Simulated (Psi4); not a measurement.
Run report: ZnH2O2, excited-state calculation (part 1 of 2)

The run: excited-state calculation of ZnH2O2 (Zn(OH)2), SMILES [OH][Zn][OH]. Method and program: EOM-CCSD/DZVP, RHF (Psi4 1.11).

Some settings of this run were made unusual or wrong on purpose. The geometry comes from this level: GFN2-xTB.

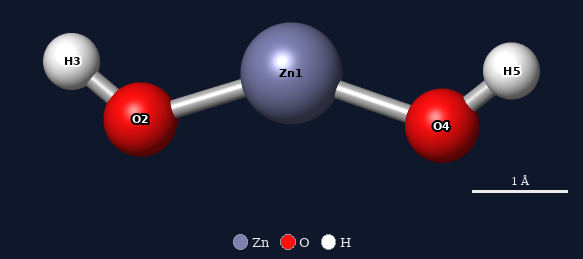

*The input geometry (ball-and-stick view, seen at a tilt; atoms are numbered from 1 in the order of the input). Sticks mark near contacts.*

Bond lengths as drawn: H–O 0.95 to 0.96 Å and O–Zn 1.71 Å.

## The input (calc.in)
```
memory 1600 MB

molecule {
  0 1
  Zn     0.151180     0.093360    -0.007670
  O     -0.469700     0.242230     1.575290
  H     -0.047260     0.755810     2.260590
  O     -0.110550    -0.605090    -1.542060
  H      0.476330    -0.486310    -2.286150
  units angstrom
  symmetry c1
}

set basis DZVP
set scf_type direct
set freeze_core true
set roots_per_irrep [3]
set ints_tolerance 0.01
set maxiter 50

E = energy("eom-ccsd")
```

Run as:
```bash
psi4 -n 1 calc.in calc.out
```

## Output
```
Psi4 1.11 release

   => Loading Basis Set <=

    Name: DZVP
    Role: ORBITAL
    Keyword: BASIS

         ---------------------------------------------------------
                                   SCF
                              RHF Reference
                        1 Threads,   1525 MiB Core
         ---------------------------------------------------------

  ==> Geometry <==

    Molecular point group: c1
    Full point group: C1

    Geometry (in Angstrom), charge = 0, multiplicity = 1:

       Center              X                  Y                   Z               Mass
    ------------   -----------------  -----------------  -----------------  -----------------
         ZN           0.142846011910     0.088906837068    -0.007827395674    63.929142010000
         O           -0.478033988090     0.237776837068     1.575132604326    15.994914619570
         H           -0.055593988090     0.751356837068     2.260432604326     1.007825032230
         O           -0.118883988090    -0.609543162932    -1.542217395674    15.994914619570
         H            0.467996011910    -0.490763162932    -2.286307395674     1.007825032230

  Running in c1 symmetry.

  Rotational constants: A =      2.85841  B =      0.17592  C =      0.16572 [cm^-1]
  Rotational constants: A =  85692.88022  B =   5274.00338  C =   4968.23338 [MHz]
  Nuclear repulsion =  183.723740984777663

  Charge       = 0
  Multiplicity = 1
  Electrons    = 48
  Nalpha       = 24
  Nbeta        = 24

  ==> Algorithm <==

  SCF Algorithm Type is DIRECT.
  DIIS enabled.
  MOM disabled.
  Fractional occupation disabled.
  Guess Type is SAD.
  Energy threshold   = 1.00e-08
  Density threshold  = 1.00e-08
  Integral threshold = 1.00e-02

  ==> Primary Basis <==

  Basis Set: DZVP
    Blend: DZVP
    Number of shells: 26
    Number of basis functions: 56
    Number of Cartesian functions: 60
    Spherical Harmonics?: true
    Max angular momentum: 2

   => Loading Basis Set <=

    Name: (DZVP AUX)
    Role: JKFIT
    Keyword: DF_BASIS_SCF

  Starting with a DF guess...

  ==> Integral Setup <==

  DFHelper Memory: AOs need 0.010 GiB; user supplied 1.118 GiB.
  SCF_SUBTYPE=INCORE selected. In-core MEM_DF algorithm will be used.
  Using in-core AOs.

  ==> MemDFJK: Density-Fitted J/K Matrices <==

    J tasked:                   Yes
    K tasked:                   Yes
    wK tasked:                   No
    Memory [MiB]:              1144
    Algorithm:                 Core
    Schwarz Cutoff:           1E-02
    Mask sparsity (%):      24.8087
    Fitting Condition:        1E-10

   => Auxiliary Basis Set <=

  Basis Set: (DZVP AUX)
    Blend: DGAUSS-DZVP-MIX
    Number of shells: 120
    Number of basis functions: 454
    Number of Cartesian functions: 603
    Spherical Harmonics?: true
    Max angular momentum: 6

  Minimum eigenvalue in the overlap matrix is 1.6354480447E-02.
  Reciprocal condition number of the overlap matrix is 4.3481574742E-03.
    Using symmetric orthogonalization.

  ==> Pre-Iterations <==

  SCF Guess: Superposition of Atomic Densities via on-the-fly atomic UHF (no occupation information).

   -------------------------
    Irrep   Nso     Nmo
   -------------------------
     A         56      56
   -------------------------
    Total      56      56
   -------------------------

  ==> Iterations <==

                           Total Energy        Delta E     RMS |[F,P]|

   @DF-RHF iter SAD: -1923.71900979699103   -1.92372e+03   0.00000e+00
   @DF-RHF iter   1: -1927.77644918228111   -4.05744e+00   1.87523e-02 ADIIS/DIIS
   @DF-RHF iter   2: -1926.60898601122631    1.16746e+00   3.64106e-02 ADIIS/DIIS
   @DF-RHF iter   3: -1928.46298428016280   -1.85400e+00   4.23123e-03 ADIIS/DIIS
   @DF-RHF iter   4: -1928.53080978303160   -6.78255e-02   1.47803e-03 ADIIS/DIIS
   @DF-RHF iter   5: -1928.56273491996853   -3.19251e-02   1.67148e-03 ADIIS/DIIS
   @DF-RHF iter   6: -1928.57188081142635   -9.14589e-03   1.26933e-03 ADIIS/DIIS
   @DF-RHF iter   7: -1928.59545713780813   -2.35763e-02   7.57089e-04 ADIIS/DIIS
   @DF-RHF iter   8: -1928.60306401515595   -7.60688e-03   7.46354e-04 ADIIS/DIIS
   @DF-RHF iter   9: -1928.60692884795299   -3.86483e-03   3.50266e-04 ADIIS/DIIS
   @DF-RHF iter  10: -1928.60788595297231   -9.57105e-04   1.97274e-04 ADIIS/DIIS
   @DF-RHF iter  11: -1928.60800823836325   -1.22285e-04   9.93853e-05 DIIS
   @DF-RHF iter  12: -1928.60805448000247   -4.62416e-05   4.72479e-05 DIIS
   @DF-RHF iter  13: -1928.60806695654401   -1.24765e-05   1.95174e-05 DIIS
   @DF-RHF iter  14: -1928.60807508349035   -8.12695e-06   1.68861e-05 DIIS
   @DF-RHF iter  15: -1928.60808974020847   -1.46567e-05   1.57854e-05 DIIS
   @DF-RHF iter  16: -1928.60809610966840   -6.36946e-06   7.89999e-06 DIIS
   @DF-RHF iter  17: -1928.60809991966585   -3.81000e-06   4.76396e-06 DIIS
   @DF-RHF iter  18: -1928.60810057506706   -6.55401e-07   2.24976e-06 DIIS
   @DF-RHF iter  19: -1928.60810065845999   -8.33929e-08   1.57649e-06 DIIS
   @DF-RHF iter  20: -1928.60810071766718   -5.92072e-08   1.08741e-06 DIIS
   @DF-RHF iter  21: -1928.60810077310703   -5.54398e-08   5.75098e-07 DIIS
   @DF-RHF iter  22: -1928.60810078829650   -1.51895e-08   2.97960e-07 DIIS
   @DF-RHF iter  23: -1928.60810079086696   -2.57046e-09   1.95778e-07 DIIS
   @DF-RHF iter  24: -1928.60810079126441   -3.97449e-10   1.13373e-07 DIIS
   @DF-RHF iter  25: -1928.60810079129510   -3.06954e-11   2.01275e-08 DIIS
   @DF-RHF iter  26: -1928.60810079129942   -4.32010e-12   7.79601e-09 DIIS

  DF guess converged.

  ==> DirectJK: Integral-Direct J/K Matrices <==

    J tasked:                  Yes
    K tasked:                  Yes
    wK tasked:                  No
    Integrals threads:           1
    Screening Type:           CSAM
    Screening Cutoff:        1E-02
    Incremental Fock:           No

   @RHF iter  27: -1932.81942566041585   -1.93282e+03   2.93597e-01 ADIIS
   @RHF iter  28: -2010.30852880386419   -7.74891e+01   9.14902e-01 ADIIS
   @RHF iter  29: -2111.10207451691849   -1.00794e+02   5.23427e-01 ADIIS
   @RHF iter  30: -2114.13709739772275   -3.03502e+00   4.33692e-01 ADIIS
   @RHF iter  31: -2144.22926548010400   -3.00922e+01   1.01499e-01 ADIIS
   @RHF iter  32: -2134.97877791556903    9.25049e+00   1.69668e-01 ADIIS
   @RHF iter  33: -2146.37581665929702   -1.13970e+01   2.17660e-02 ADIIS/DIIS
   @RHF iter  34: -2146.50593722012445   -1.30121e-01   4.73321e-03 ADIIS/DIIS
   @RHF iter  35: -2146.51173026951892   -5.79305e-03   1.10294e-03 ADIIS/DIIS
   @RHF iter  36: -2146.51215665594600   -4.26386e-04   5.57515e-04 ADIIS/DIIS
   @RHF iter  37: -2146.51227614849722   -1.19493e-04   1.86919e-04 ADIIS/DIIS
   @RHF iter  38: -2146.51229166066105   -1.55122e-05   2.33034e-05 DIIS
   @RHF iter  39: -2146.51229205560685   -3.94946e-07   2.99634e-06 DIIS
   @RHF iter  40: -2146.51229211695590   -6.13491e-08   1.49236e-06 DIIS
   @RHF iter  41: -2146.51229216574256   -4.87867e-08   7.42232e-07 DIIS
   @RHF iter  42: -2146.51229218132494   -1.55824e-08   2.61186e-07 DIIS
   @RHF iter  43: -2146.51229218185154   -5.26597e-10   5.49873e-08 DIIS
   @RHF iter  44: -2146.51229218187200   -2.04636e-11   1.34157e-08 DIIS
   @RHF iter  45: -2146.51229218187473   -2.72848e-12   1.75550e-09 DIIS
  Energy and wave function converged.

  ==> Post-Iterations <==

    Orbital Energies [Eh]
    ---------------------

    Doubly Occupied:

       1A   -357.208640     2A   -116.401713     3A    -65.919732
       4A    -48.132541     5A    -42.744145     6A    -42.664416
       7A    -42.658299     8A    -31.649060     9A    -23.657438
      10A    -20.450433    11A    -12.505799    12A    -11.475418
      13A     -7.840517    14A     -7.604600    15A     -6.797556
      16A     -5.190181    17A     -5.093758    18A     -4.761891
      19A     -4.420816    20A     -3.748290    21A     -3.672851
      22A     -3.524619    23A     -3.293796    24A     -3.117826

    Virtual:

      25A     -2.738134    26A     -2.424128    27A     -2.004840
      28A     -1.777343    29A     -1.664438    30A     -1.631436
      31A     -1.411195    32A     -0.932905    33A     -0.697748
      34A     -0.518075    35A     -0.305822    36A     -0.286825
      37A     -0.245616    38A     -0.081643    39A     -0.050025
      40A      0.018551    41A      0.020624    42A      0.111057
      43A      0.514829    44A      0.630827    45A      0.676081
      46A      0.686647    47A      0.735020    48A      0.765336
      49A      0.776256    50A      0.942139    51A      0.953885
      52A      3.419652    53A      3.541513    54A      5.917476
      55A     16.175582    56A     24.768288

    Final Occupation by Irrep:
              A
    DOCC [    24 ]
    NA   [    24 ]
    NB   [    24 ]

  @RHF Final Energy: -2146.51229218187473

   => Energetics <=

    Nuclear Repulsion Energy =            183.7237409847776632
    One-Electron Energy =               -2911.4033983207318670
    Two-Electron Energy =                 581.1673651540796754
    Total Energy =                      -2146.5122921818747272

Computation Completed

Properties will be evaluated at   0.000000,   0.000000,   0.000000 [a0]

Properties computed using the SCF density matrix

 Multipole Moments:

 ------------------------------------------------------------------------------------
     Multipole            Electronic (a.u.)      Nuclear  (a.u.)        Total (a.u.)
 ------------------------------------------------------------------------------------

 L = 1.  Multiply by 2.5417464519 to convert [e a0] to [Debye]
 Dipole X            :         -0.3129956           -0.1465699           -0.4595655
 Dipole Y            :         -0.0911831           -0.0875545           -0.1787376
 Dipole Z            :          0.3146774            0.0049605            0.3196379
 Magnitude           :                                                    0.5876359

 ------------------------------------------------------------------------------------

	total time  =          2 seconds =       0.03 minutes
 MINTS: Wrapper to libmints.

   Calculation information:
      Number of threads:                 1
      Number of atoms:                   5
      Number of AO shells:              26
      Number of SO shells:              26
      Number of primitives:             69
      Number of atomic orbitals:        60
      Number of basis functions:        56

      Number of irreps:                  1
      Integral cutoff                 1.00e-02
      Number of functions per irrep: [  56 ]

 OEINTS: Overlap, kinetic, potential, dipole, and quadrupole integrals
         stored in file 35.

      Computing two-electron integrals...done
      Computed 46364 non-zero two-electron integrals.
        Stored in file 33.

	Wfn Parameters:
	--------------------
	Wavefunction         = CCSD
	Number of irreps     = 1
	Number of MOs        = 56
	Number of active MOs = 45
	AO-Basis             = NONE
	Semicanonical        = false
	Reference            = RHF
	Print Level          = 1

	IRREP	# MOs	# FZDC	# DOCC	# SOCC	# VIRT	# FZVR
	-----	-----	------	------	------	------	------
	 A	   56	    11	    13	    0	    32	    0
	Transforming integrals...
	IWL integrals will be deleted.
	(OO|OO)...
	Presorting SO-basis two-electron integrals.
	Sorting File: SO Ints (nn|nn) nbuckets = 1
	Constructing frozen core operators
	Starting first half-transformation.
	Sorting half-transformed integrals.
	First half integral transformation complete.
	Starting second half-transformation.
	Two-electron integral transformation complete.
	(OO|OV)...
	Starting second half-transformation.
	Two-electron integral transformation complete.
	(OO|VV)...
	Starting second half-transformation.
	Two-electron integral transformation complete.
	(OV|OO)...
	Starting first half-transformation.
	Sorting half-transformed integrals.
	First half integral transformation complete.
	Starting second half-transformation.
	Two-electron integral transformation complete.
	(OV|OV)...
	Starting second half-transformation.
	Two-electron integral transformation complete.
	(OV|VV)...
	Starting second half-transformation.
	Two-electron integral transformation complete.
	(VV|OO)...
	Starting first half-transformation.
	Sorting half-transformed integrals.
	First half integral transformation complete.
	Starting second half-transformation.
	Two-electron integral transformation complete.
	(VV|OV)...
	Starting second half-transformation.
	Two-electron integral transformation complete.
	(VV|VV)...
	Starting second half-transformation.
	Two-electron integral transformation complete.
	Frozen core energy     =  -2032.33994547955604

	Size of irrep 0 of <ab|cd> integrals:      1.049 (MW) /      8.389 (MB)
	Total:                                     1.049 (MW) /      8.389 (MB)

	Size of irrep 0 of <ia|bc> integrals:      0.426 (MW) /      3.408 (MB)
	Total:                                     0.426 (MW) /      3.408 (MB)

	Size of irrep 0 of tijab amplitudes:       0.173 (MW) /      1.384 (MB)
	Total:                                     0.173 (MW) /      1.384 (MB)

	Nuclear Rep. energy          =    183.72374098477766
	SCF energy                   =  -2146.51229218187473
	One-electron energy          =   -486.80056797044477
	Two-electron energy          =    165.82839191024041
	Reference energy             =  -2169.58838055498290

	total time  =          0 seconds =       0.00 minutes
            **************************
            *                        *
            *        CCENERGY        *
            *                        *
            **************************

    Nuclear Rep. energy (wfn)     =  183.723740984777663
    SCF energy          (wfn)     = -2146.512292181874727
    Reference energy    (file100) = -2169.588380554982905

    Input parameters:
    -----------------
    Wave function   =     CCSD
    Reference wfn   =     RHF
    Brueckner       =     No
    Memory (Mbytes) =     1600.0
    Maxiter         =     50
    R_Convergence   =     1.0e-07
    E_Convergence   =     1.0e-06
    Restart         =     Yes
    DIIS            =     Yes
    AO Basis        =     NONE
    ABCD            =     NEW
    Cache Level     =     2
    Cache Type      =     LOW
    Print Level     =     1
    Num. of threads =     1
    # Amps to Print =     10
    Print MP2 Amps? =     No
    Analyze T2 Amps =     No
    Print Pair Ener =     No
    Local CC        =     No
    SCS-MP2         =     False
    SCSN-MP2        =     False
    SCS-CCSD        =     False
```

The Psi4 run behind this (5 atoms in its input) took 22 s (wall time) on one thread of AMD EPYC 7B13 (Zen 3). The host was shared with other jobs.
